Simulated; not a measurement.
# Calibrating PBE-D4/def2-TZVPP on molecular compounds of S

The vertical ionisation energy (cation less neutral) in eV of 8 molecular compounds of S: x at PBE-D4/def2-TZVPP, y at CCSD(T)/def2-TZVPP. Shapes, held fixed at every level: PBE0-D4/def2-TZVP. Flexible molecules stand in one conformer, not always the lowest. Programs: an electronic-structure code.

```
                                           molecule  x (eV)  y (eV)
                   C5H12S (ethyl isopropyl sulfide)    8.13    8.32
                 C5H12S (tert-butyl methyl sulfide)    8.19    8.36
                       C5H10S (allyl ethyl sulfide)    8.25    8.47
                       C2H8S2Si (SMILES C[SiH2]SSC)    8.48    8.72
                         C2H8SSi (SMILES CCS[SiH3])    8.86       ?
CH5Cl3SSiTi (SMILES C[SiH2][S][Ti]([Cl])([Cl])[Cl])    9.44    9.82
               C2F6S (bis(trifluoromethyl) sulfide)   10.79   11.20
            Si2SF6 (SMILES F[Si](F)(F)S[Si](F)(F)F)   11.23   11.54
```

Task: Fit y = c + s·x to the known rows and predict y for C2H8SSi.

Result: 
1. Means of the 7 rows: x = 9.2157, y = 9.490.
2. Σ(Δx)² = 10.291, Σ(Δx·Δy) = 10.876, so the slope is 10.876/10.291 = 1.0568.
3. Intercept: 9.490 − (1.0568) × 9.2157 = -0.249. The largest residual of the fit is 0.093.
4. C2H8SSi: -0.249 + 1.0568 × 8.86 = 9.11 eV.

CCSD(T)/def2-TZVPP gives 9.08 eV, so the prediction is off by +0.03 eV, within the largest residual. Uncorrected, PBE-D4/def2-TZVPP misses it by -0.22 eV, and the other rows by 0.27 on average. The line overshoots: the miss goes from -0.22 to +0.03. Left out in turn, the other rows are missed by 0.07 eV on average, so much of the error is systematic among these molecules. Cations run unrestricted. Outer-core shells of Ti are correlated, in sets that cover them unevenly.

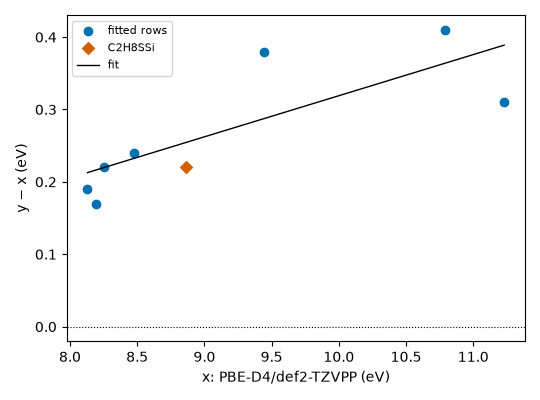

The correction y − x against x, with the fitted line and the withheld molecule.

Wall times with 9 to 18 atoms in the input: PBE-D4/def2-TZVPP single point (8 runs), 3.1 to 9 s each on 2 to 3 threads, plus one NVIDIA H100 GPU for 7 of the runs; CCSD(T)/def2-TZVPP single point (8 runs), 6 to 19 s each on one NVIDIA H100 GPU, with 2 to 3 threads. They ran on 2 to 3 threads of AMD EPYC 7R13 (where recorded), plus one NVIDIA H100 GPU for 15 of the runs. This isn't a like-for-like benchmark. Some hosts and some GPUs were shared, and the program was a development build.
